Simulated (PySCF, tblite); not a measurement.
# C5H11AlGeS: geometry, infrared bands and NMR shifts

Wanted: the infrared bands and NMR shifts of C5H11AlGeS (`CC#C[C@@H]([CH2][GeH3])[S][AlH2]`), by calculation.

The runs use tblite 0.8.0 and PySCF 2.14.0, with density-fitted response routines of our own; the level of theory stands in each step. All values are computed, except where a source is named. Atoms are numbered from 0 throughout.

## Step 1: The starting structure

19 atoms, charge 0, multiplicity 1; geometry from: force field or distance geometry start.

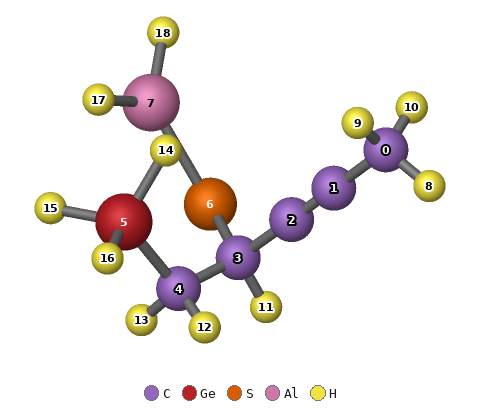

As it starts; carbon purple, germanium red, sulfur orange, aluminium pink, hydrogen yellow, atoms numbered; sticks join atoms by distance.

## Step 2: Relaxing the molecule with GFN2-xTB

What the job is given:

```
{"job": {"kind": "relax", "xc": "GFN2-xTB", "basis": "xTB"}, "charge": 0, "multiplicity": 1}
C      3.288800     0.428300     0.666000
C      2.033900     0.289200    -0.125400
C      1.033700     0.143100    -0.746400
C     -0.239000    -0.011000    -1.519100
C     -0.959800    -1.258100    -1.099200
Ge    -1.461900    -1.377400     0.738800
S     -1.207900     1.472500    -1.504200
Al    -1.976200     2.147500     0.490900
H      4.150600    -0.066400     0.168300
H      3.145000     0.061300     1.706100
H      3.522500     1.512300     0.719300
H      0.042300    -0.207200    -2.607000
H     -0.261400    -2.113700    -1.316800
H     -1.876400    -1.373200    -1.752600
H     -0.587500    -0.455400     1.659100
H     -2.963100    -1.105100     0.905300
H     -1.235300    -2.858900     1.193100
H     -2.399400     1.087400     1.587100
H     -2.058600     3.694100     0.829100
```

Started as:

```
> OMP_NUM_THREADS=1 python probes_run.py task.json out
```

One launch serves the whole session: the jobs run in the order shown.

Standard output:

```text
step      E/eV     max force
  0    -611.87845    2.926
  1    -611.97659    6.293
  2    -612.25196    0.955
  3    -612.29704    0.540
  4    -612.34859    0.449
  5    -612.36974    0.371
  6    -612.39542    0.388
  7    -612.40857    0.276
  8    -612.41853    0.261
  9    -612.42755    0.244
 10    -612.43569    0.191
 11    -612.44146    0.178
 12    -612.44623    0.167
 13    -612.45154    0.165
 14    -612.45798    0.225
 15    -612.46428    0.241
 16    -612.46880    0.196
 17    -612.47164    0.136
 18    -612.47395    0.115
 19    -612.47633    0.168
 20    -612.47876    0.157
 21    -612.48109    0.111
 22    -612.48318    0.107
 23    -612.48485    0.099
 24    -612.48615    0.083
 25    -612.48728    0.078
 26    -612.48831    0.080
 27    -612.48918    0.065
 28    -612.48986    0.062
 29    -612.49056    0.068
 30    -612.49164    0.095
 31    -612.49333    0.114
 32    -612.49541    0.124
 33    -612.49738    0.098
 34    -612.49918    0.087
 35    -612.50119    0.116
 36    -612.50431    0.168
 37    -612.50831    0.173
 38    -612.51147    0.129
 39    -612.51343    0.118
 40    -612.51519    0.119
 41    -612.51763    0.121
 42    -612.52118    0.176
 43    -612.52543    0.180
 44    -612.52916    0.187
 45    -612.53441    0.247
 46    -612.54026    0.226
 47    -612.54937    0.197
 48    -612.55473    0.195
 49    -612.55978    0.170
 50    -612.56483    0.257
 51    -612.57198    0.223
 52    -612.59040    0.471
 53    -612.60590    0.532
 54    -612.62179    0.435
 55    -612.63699    0.256
 56    -612.64370    0.240
 57    -612.65483    0.225
 58    -612.66093    0.166
 59    -612.66862    0.153
 60    -612.67495    0.144
 61    -612.68102    0.168
 62    -612.68523    0.184
 63    -612.68898    0.140
 64    -612.69282    0.116
 65    -612.69600    0.123
 66    -612.69852    0.136
 67    -612.70105    0.124
 68    -612.70423    0.118
 69    -612.70793    0.124
 70    -612.71172    0.154
 71    -612.71556    0.143
 72    -612.71988    0.135
 73    -612.72499    0.160
 74    -612.73001    0.166
 75    -612.73339    0.151
 76    -612.73559    0.180
 77    -612.73799    0.146
 78    -612.74089    0.149
 79    -612.74390    0.156
 80    -612.74648    0.127
 81    -612.74878    0.120
 82    -612.75176    0.144
 83    -612.75647    0.225
 84    -612.76296    0.270
 85    -612.77017    0.221
 86    -612.77710    0.213
 87    -612.78473    0.256
 88    -612.79395    0.306
 89    -612.80372    0.308
 90    -612.81133    0.247
 91    -612.81597    0.360
 92    -612.81826    0.415
 93    -612.82288    0.168
 94    -612.82698    0.311
 95    -612.83178    0.324
 96    -612.83729    0.180
 97    -612.84027    0.128
 98    -612.84417    0.171
 99    -612.84730    0.175
100    -612.85030    0.164
101    -612.85732    0.124
102    -612.86231    0.134
103    -612.86848    0.207
104    -612.87259    0.196
105    -612.87710    0.165
106    -612.88263    0.168
107    -612.88923    0.252
108    -612.89575    0.318
109    -612.90038    0.197
110    -612.90319    0.115
111    -612.90513    0.110
112    -612.90674    0.134
113    -612.90843    0.103
114    -612.90972    0.090
115    -612.91097    0.084
116    -612.91226    0.126
117    -612.91362    0.141
118    -612.91486    0.090
119    -612.91583    0.061
120    -612.91658    0.060
121    -612.91725    0.056
122    -612.91793    0.049
123    -612.91863    0.052
124    -612.91932    0.056
125    -612.91986    0.044
126    -612.92026    0.033
127    -612.92053    0.031
128    -612.92070    0.031
129    -612.92082    0.028
130    -612.92090    0.024
131    -612.92102    0.030
132    -612.92116    0.036
133    -612.92133    0.033
134    -612.92149    0.030
135    -612.92169    0.027
136    -612.92195    0.043
137    -612.92232    0.055
138    -612.92286    0.059
139    -612.92356    0.071
140    -612.92431    0.065
141    -612.92506    0.075
142    -612.92585    0.088
143    -612.92676    0.078
144    -612.92775    0.064
145    -612.92859    0.088
146    -612.92921    0.066
147    -612.92962    0.047
148    -612.93000    0.045
149    -612.93051    0.100
150    -612.93123    0.139
151    -612.93219    0.134
152    -612.93318    0.072
153    -612.93373    0.040
154    -612.93405    0.049
155    -612.93429    0.051
156    -612.93452    0.036
157    -612.93471    0.027
158    -612.93484    0.030
159    -612.93499    0.027
160    -612.93516    0.033
161    -612.93535    0.028
162    -612.93552    0.029
163    -612.93567    0.025
164    -612.93580    0.026
165    -612.93592    0.030
166    -612.93606    0.027
167    -612.93624    0.030
168    -612.93645    0.038
169    -612.93671    0.044
170    -612.93702    0.046
171    -612.93731    0.048
172    -612.93753    0.034
173    -612.93767    0.021
174    -612.93774    0.021
175    -612.93779    0.018
176    -612.93784    0.013
177    -612.93788    0.014
178    -612.93791    0.015
179    -612.93795    0.019
180    -612.93799    0.013
181    -612.93804    0.015
182    -612.93807    0.016
183    -612.93810    0.013
184    -612.93813    0.013
185    -612.93817    0.015
186    -612.93822    0.016
187    -612.93828    0.020
188    -612.93836    0.024
189    -612.93847    0.026
190    -612.93861    0.025
191    -612.93875    0.033
192    -612.93885    0.038
193    -612.93893    0.027
194    -612.93902    0.027
195    -612.93914    0.076
196    -612.93929    0.055
197    -612.93946    0.038
198    -612.93978    0.104
199    -612.94001    0.052
200    -612.94041    0.101
201    -612.94067    0.105
202    -612.94092    0.058
203    -612.94111    0.055
204    -612.94134    0.052
205    -612.94153    0.036
206    -612.94166    0.034
207    -612.94179    0.040
208    -612.94193    0.031
209    -612.94203    0.026
210    -612.94208    0.019
211    -612.94213    0.029
212    -612.94219    0.023
213    -612.94225    0.016
214    -612.94229    0.015
215    -612.94235    0.012
216    -612.94239    0.012
217    -612.94241    0.010
218    -612.94242    0.014
219    -612.94243    0.006
```

Along the way: (not every step is listed)

```
step  energy from step 0 (eV)  largest force (eV/Å)
   0                   0.0000                2.9256
   1                  -0.0981                6.2931
   2                  -0.3735                0.9546
   3                  -0.4186                0.5397
   4                  -0.4701                0.4486
   5                  -0.4913                0.3711
   6                  -0.5170                0.3881
   7                  -0.5301                0.2764
   8                  -0.5401                0.2610
  28                  -0.6114                0.0621
  48                  -0.6763                0.1948
  68                  -0.8258                0.1180
  88                  -0.9155                0.3062
 108                  -1.0173                0.3182
 128                  -1.0422                0.0310
 148                  -1.0515                0.0453
 168                  -1.0580                0.0380
 188                  -1.0599                0.0236
 208                  -1.0635                0.0306
 214                  -1.0638                0.0154
 215                  -1.0639                0.0116
 216                  -1.0639                0.0124
 217                  -1.0640                0.0100
 218                  -1.0640                0.0140
 219                  -1.0640                0.0057
```

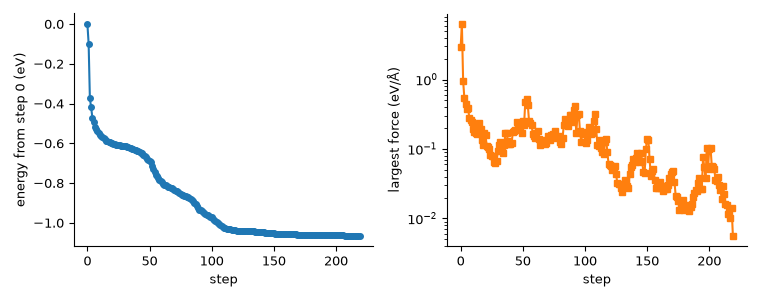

Energy and force, step by step.

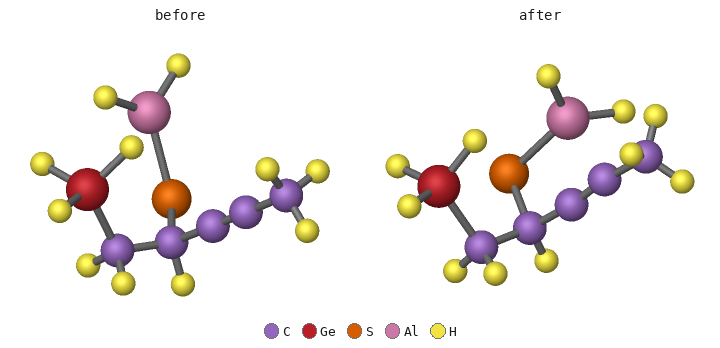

Before and after, at one scale.

Close pairs (by a distance rule), those that changed most:

```
   bond  before (Å)  after (Å)  change (Å)
 C2–Al7       3.822      2.391      -1.431
  C3–S6       1.772      1.878      +0.106
Ge5–H14       1.569      1.496      -0.073
 C4–Ge5       1.909      1.980      +0.071
Ge5–H16       1.566      1.502      -0.064
  C2–C3       1.497      1.441      -0.056
Ge5–H15       1.535      1.487      -0.047
 C3–H11       1.141      1.094      -0.047
```

The final coordinates are the input of the step that follows.

## Step 3: Harmonic vibrations with GFN2-xTB

What the job is given:

```
{"job": {"kind": "ir", "xc": "GFN2-xTB", "basis": "xTB"}, "charge": 0, "multiplicity": 1}
C      2.677117     0.959111     0.884861
C      1.526020     0.615440     0.080070
C      0.664025     0.223823    -0.679926
C     -0.476052    -0.150535    -1.478399
C     -0.945120    -1.569454    -1.203157
Ge    -1.786318    -1.753803     0.579339
S     -1.830818     1.077063    -1.050564
Al    -0.452556     2.042414     0.397741
H      3.546384     1.124451     0.248846
H      2.893884     0.157834     1.590284
H      2.461772     1.872866     1.441453
H     -0.260491    -0.003850    -2.541015
H     -0.095066    -2.250228    -1.300245
H     -1.676418    -1.848664    -1.963517
H     -1.091262    -0.905253     1.596785
H     -3.237383    -1.427969     0.550445
H     -1.652737    -3.185448     1.012544
H     -0.564688     1.722092     1.902373
H      0.289903     3.309360    -0.075381
```

Standard output:

```text
mode    cm-1     km/mol
  1      47.9      1.33
  2      67.5      0.33
  3      78.5      0.17
  4      89.9      1.58
  5     103.2      2.24
  6     160.0      3.85
  7     165.6      2.12
  8     193.9      1.60
  9     235.7     19.87
 10     246.0      3.05
 11     290.8      2.01
 12     358.9      1.73
 13     391.0     11.48
 14     404.7     72.56
 15     446.2     47.00
 16     475.4     25.11
 17     488.2     12.91
 18     524.9     32.81
 19     558.9    239.68
 20     587.5     97.76
 21     687.4     84.29
 22     733.8     30.81
 23     750.1    342.31
 24     767.8    339.79
 25     819.4    160.41
 26     850.7     81.90
 27     867.6     55.27
 28    1014.3      6.45
 29    1017.2      7.58
 30    1034.7      6.17
 31    1089.3      7.53
 32    1133.7      9.35
 33    1183.7     29.64
 34    1223.0      9.62
 35    1284.9      3.74
 36    1379.9     15.22
 37    1434.5      8.36
 38    1435.7      7.58
 39    1438.5      1.26
 40    1783.4    255.81
 41    1789.6    331.19
 42    1975.3    176.95
 43    2052.8    482.91
 44    2116.3    302.23
 45    2296.3     14.55
 46    2920.5     15.27
 47    2939.0     31.09
 48    2971.1     16.40
 49    2984.3      7.33
 50    3008.1      9.02
 51    3013.6      7.38
```

Which atoms move in the most intense modes:

```
cm⁻¹  km/mol                         atoms
 559   239.7            H18 39 %, H17 36 %
 750   342.3            H17 44 %, H18 38 %
 768   339.8  H14 32 %, H15 29 %, H16 29 %
1783   255.8                      H17 96 %
1790   331.2                      H18 96 %
1975   176.9            H16 60 %, H14 31 %
2053   482.9            H14 61 %, H16 36 %
2116   302.2                      H15 89 %
```

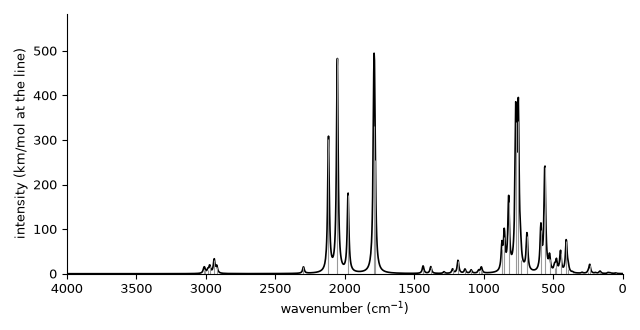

The infrared spectrum from these modes, unscaled. Lines are broadened to a width of 14 cm⁻¹ (Lorentzian).

## Step 4: NMR shieldings: PBE0/pcSseg-1

Same as in step 3 but for these lines:

```diff
@@ -1,2 +1,2 @@
-{"job": {"kind": "ir", "xc": "GFN2-xTB", "basis": "xTB"}, "charge": 0, "multiplicity": 1}
+{"job": {"kind": "nmr", "xc": "PBE0", "basis": "pcSseg-1"}, "charge": 0, "multiplicity": 1}
 C      2.677117     0.959111     0.884861
```

With the program's defaults for keys left out, this is: GIAO PBE0/pcSseg-1 NMR shielding, non-relativistic, gas phase.

Standard output:

```text
coarse grid: 73176 points
cycle   1  E = -2913.6241480141  dE =  1.889e-01  |g| = 8.972e-01  |ddm| = 4.393e+00
cycle   2  E = -2913.6175879671  dE =  6.560e-03  |g| = 8.701e-01  |ddm| = 1.161e+00
cycle   3  E = -2913.6956283157  dE = -7.804e-02  |g| = 9.279e-02  |ddm| = 6.668e-01
cycle   4  E = -2913.6968783769  dE = -1.250e-03  |g| = 3.169e-02  |ddm| = 1.372e-01
cycle   5  E = -2913.6971269311  dE = -2.486e-04  |g| = 8.957e-03  |ddm| = 5.585e-02
cycle   6  E = -2913.6971406850  dE = -1.375e-05  |g| = 5.062e-03  |ddm| = 1.330e-02
cycle   7  E = -2913.6971470442  dE = -6.359e-06  |g| = 9.425e-04  |ddm| = 5.501e-03
final grid: 151808 points
cycle   8  E = -2913.6972572543  dE =  3.176e-07  |g| = 1.546e-03  |ddm| = 4.016e-03
cycle   9  E = -2913.6972555521  dE =  1.702e-06  |g| = 3.036e-03  |ddm| = 4.311e-03
cycle  10  E = -2913.6972578108  dE = -2.259e-06  |g| = 3.749e-04  |ddm| = 2.766e-03
cycle  11  E = -2913.6972578449  dE = -3.405e-08  |g| = 3.160e-05  |ddm| = 4.689e-04
cycle  12  E = -2913.6972578451  dE = -2.296e-10  |g| = 7.939e-06  |ddm| = 4.533e-05
converged SCF energy = -2913.6972578451

GIAO shielding tensors (ppm)
atom      isotropic    diamagn.    paramagn.     s11        s22        s33       span
  0 C      181.998     253.144     -71.146    171.897    176.831    197.265     25.368
  1 C       96.972     271.705    -174.733     11.288     42.233    237.394    226.106
  2 C       94.426     263.395    -168.970    -10.099     10.914    282.462    292.561
  3 C      156.272     252.256     -95.984    140.884    159.015    168.918     28.034
  4 C      162.140     252.471     -90.331    138.013    157.366    191.042     53.029
  5 Ge    1585.956    2755.595   -1169.640   1525.498   1564.436   1667.932    142.434
  6 S      617.695    1058.935    -441.239    362.079    576.058    914.950    552.871
  7 Al     400.349     795.082    -394.733    345.374    371.894    483.779    138.405
  8 H       29.499      27.551       1.948     24.082     27.057     37.358     13.276
  9 H       29.542      30.234      -0.692     24.029     28.020     36.577     12.548
 10 H       29.445      28.657       0.788     23.619     28.692     36.023     12.405
 11 H       27.301      30.858      -3.557     22.887     24.782     34.236     11.349
 12 H       30.181      31.703      -1.521     24.163     28.297     38.084     13.921
 13 H       29.900      30.995      -1.095     24.879     27.994     36.827     11.948
 14 H       27.644      29.909      -2.265     20.414     24.715     37.803     17.389
 15 H       27.622      29.728      -2.107     20.207     23.574     39.084     18.876
 16 H       28.268      29.170      -0.901     21.630     22.130     41.044     19.414
 17 H       26.986      30.153      -3.167     23.933     25.873     31.152      7.219
 18 H       27.066      29.365      -2.299     24.207     24.431     32.560      8.352
```

Run time: 2.5 min. Hardware: 1 thread of Intel Xeon at 2.50GHz, shared host; peak memory 1 GiB.

The references, computed at this level on geometries of the same kind, shield at (ppm): 1H TMS 31.72, 13C TMS 186.9, 33S CS2 504, 73Ge GeMe4 1331, 27Al AlH4- 490.0. Their shielding less the atom's gives the shift. The references are single molecules in the gas phase. Shifts against hydride references such as AlH4− lie on their own scale. Atoms listed in one row are averaged.

| atoms | environment | σ (ppm) | δ (ppm) |
| --- | --- | --- | --- |
| C2 | alkyne carbon | 94.4 | 92.5 |
| C1 | alkyne carbon | 97.0 | 90.0 |
| C3 | propargylic sp3 CH bonded to S | 156.3 | 30.7 |
| C4 | sp3 CH2 bonded to Ge | 162.1 | 24.8 |
| C0 | propargylic methyl carbon | 182.0 | 4.9 |
| H17, H18 | hydrogen on an aluminium bonded to S | 27.03 | 4.69 |
| H11 | hydrogen on a propargylic sp3 CH bonded to S | 27.30 | 4.42 |
| H14, H15, H16 | hydrogen on a germanium bonded to C | 27.84 | 3.87 |
| H8, H9, H10 | hydrogen on a propargylic methyl carbon | 29.50 | 2.22 |
| H13 | hydrogen on an sp3 CH2 bonded to Ge | 29.90 | 1.82 |
| H12 | hydrogen on an sp3 CH2 bonded to Ge | 30.18 | 1.54 |
| Ge5 | germanium bonded to C, 3 H | 1586 | -255 |
| S6 | sulfur bonded to C, Al | 618 | -114 |
| Al7 | aluminium bonded to S, 2 H | 400.3 | 89.6 |

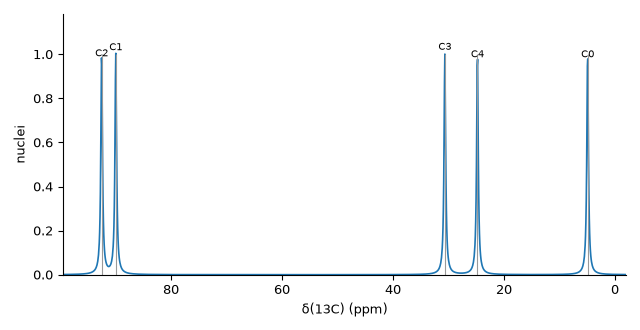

13C lines at the computed shifts, without couplings. Lines are broadened to a width of 0.35 ppm (Lorentzian).

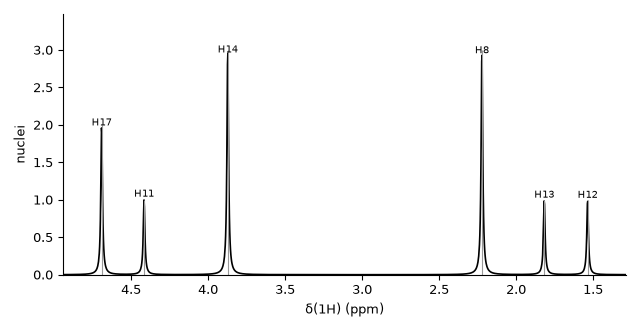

1H lines at the computed shifts, without couplings. Lines are broadened to a width of 0.01 ppm (Lorentzian).

The run also stored atomic charges by several schemes (e):

```csv
atoms,Mulliken,IAO,Hirshfeld,ESP fit
C0,-0.17,-0.43,-0.08,-0.41
C1,-0.34,-0.03,0.01,0.16
C2,0.07,-0.06,-0.01,-0.27
C3,-0.37,-0.16,-0.01,0.06
C4,-0.39,-0.49,-0.15,-0.03
Ge5,0.22,0.47,0.28,0.23
S6,-0.28,-0.28,-0.14,-0.42
Al7,0.74,0.65,0.35,0.90
```

Hirshfeld charges:

C0 -0.08; C1 0.01; C2 -0.01; C3 -0.01; C4 -0.15; Ge5 0.28; S6 -0.14; Al7 0.35; H8 0.07; H9 0.07; H10 0.07; H11 0.06; H12 0.04; H13 0.04; H14 -0.07; H15 -0.07; H16 -0.08; H17 -0.18; H18 -0.19

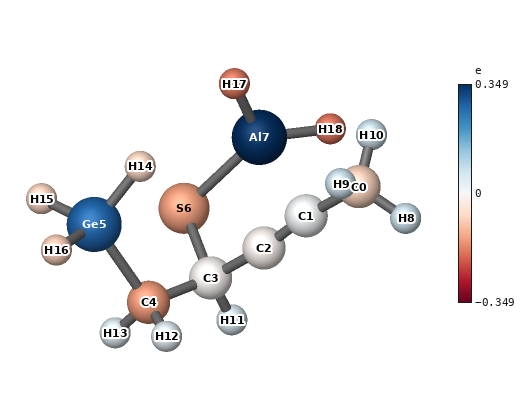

Hirshfeld charges, as colours on the atoms.

Mayer bond orders: C0–C1 1.24, C1–C2 2.37, C2–C3 1.03, C3–C4 1.00, C4–Ge5 0.90, C3–S6 1.04, S6–Al7 0.81.

## Step 5: Summary of results

```
                                                              quantity                                   value
                             strongest single infrared mode (GFN2-xTB)                   2053 cm⁻¹, 483 km/mol
                                          zero-point energy (GFN2-xTB)                           79.9 kcal/mol
                                13C shifts against TMS (PBE0/pcSseg-1)         92.5, 90.0, 30.7, 24.8, 4.9 ppm
1H shifts against TMS (PBE0/pcSseg-1, means over atoms taken as alike)  4.69, 4.42, 3.87, 2.22, 1.82, 1.54 ppm
                             73Ge shifts against GeMe4 (PBE0/pcSseg-1)                                -255 ppm
                                33S shifts against CS2 (PBE0/pcSseg-1)                                -114 ppm
                             27Al shifts against AlH4- (PBE0/pcSseg-1)                                89.6 ppm
```

Over 219 steps the energy fell by 1.064 eV; of the close pairs, C2–Al7 changed most, 3.822 to 2.391 Å. No mode is imaginary among the 51: a minimum at this level. The strongest single mode, at 2053 cm⁻¹, moves mainly H14 and H16. Unscaled tight-binding wavenumbers are off by several per cent, some by more. Its intensities can rank the bands wrongly. At PBE0/pcSseg-1: Shielding is most anisotropic at S6 (span 553 ppm, paramagnetic term -441 ppm). Spin-orbit coupling is left out, which matters for shieldings and couplings at and beside the heavy atoms.
